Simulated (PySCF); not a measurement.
**Run report: Sn³⁺, atomic calculation**

System: Sn³⁺, configuration 1s2 2s2 2p6 3s2 3p6 3d10 4s2 4p6 4d10 5s1, multiplicity 2.
Method: unrestricted HF, aug-cc-pVTZ-PP with ECP28, scalar-relativistic core potential (PySCF).

Input file:
```python
from pyscf import gto, scf, dft, mp, cc
mol = gto.M(atom="Sn 0 0 0", charge=3, spin=1, symmetry="D2h",
            basis="aug-cc-pVTZ-PP",
            ecp="aug-cc-pVTZ-PP")
mf = scf.UHF(mol)
mf.irrep_nelec = {'Ag': (4, 3), 'B1g': (1, 1), 'B2g': (1, 1), 'B3g': (1, 1), 'B1u': (1, 1), 'B2u': (1, 1), 'B3u': (1, 1)}
mf.kernel()
```

The script is an equivalent of what the driver set up; the driver started from orbitals of its own, so the log can be shorter than this script's would be, and it computed the properties (radii, ⟨L²⟩, response) afterwards. It held the occupations shell by shell, which the script's counts by irreducible representation don't always enforce.

The program's output (extracts):
```
damping factor = 0
level_shift factor = 0
DIIS = <class 'pyscf.scf.diis.CDIIS'>
diis_start_cycle = 1
diis_space = 10
diis_damp = 0
SCF conv_tol = 1e-09
SCF conv_tol_grad = None
number electrons alpha = 10  beta = 9
cycle= 1 E= -211.534599414599  delta_E= -2.49e-11  |g|= 1.6e-06  |ddm|= 4.67e-05
converged SCF energy = -211.534599414599  <S^2> = 0.75051989  2S+1 = 2.0005198
```

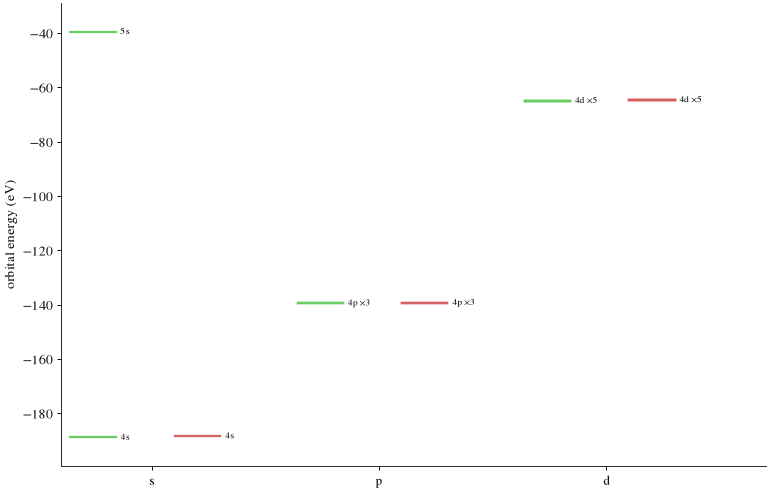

Figure 1. Orbital energies of the mean field, from the top down to −188.8 eV, by angular momentum, α spin at the left of each column and β at the right; ×n counts the orbitals under one label. The highest filled orbital is 5s α at −39.5 eV, the lowest empty one s β at −28.3 eV.

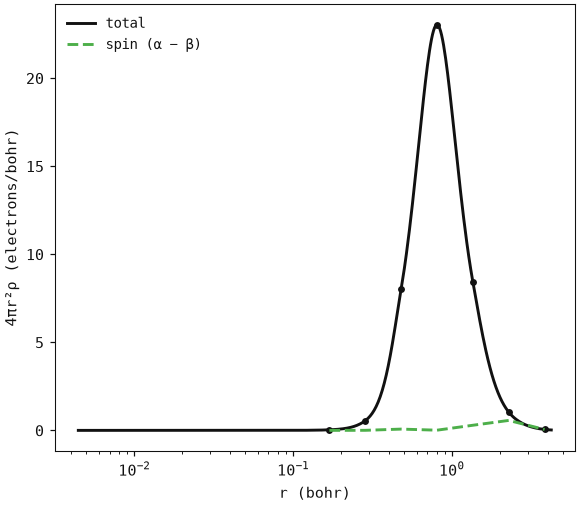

Figure 2. Spherically averaged radial density 4πr²ρ of the mean field (valence electrons alone, under a core potential) and its spin part; markers are the stored points, which are sparse, and the line is a monotone interpolation between them. The largest stored value is 23.0 electrons/bohr at r = 0.81 bohr. Root-mean-square radii of the shells: 4s 0.879, 4p 0.952, 4d 1.16, 5s 2.30 bohr.

Results in brief:

| quantity | value |
| --- | --- |
| outcome | converged |
| total energy (valence electrons, under a core potential) | −211.534599 hartree |
| ⟨S²⟩ | 0.751 |
| static polarisability | 11.2 bohr³ |
| C₆ of the like pair | 37.8 hartree bohr⁶ |
| SCF iterations | 1 |
| hardware | 1 CPU thread, shared host |
| CPU time | 0.77 s (integrals apart) |
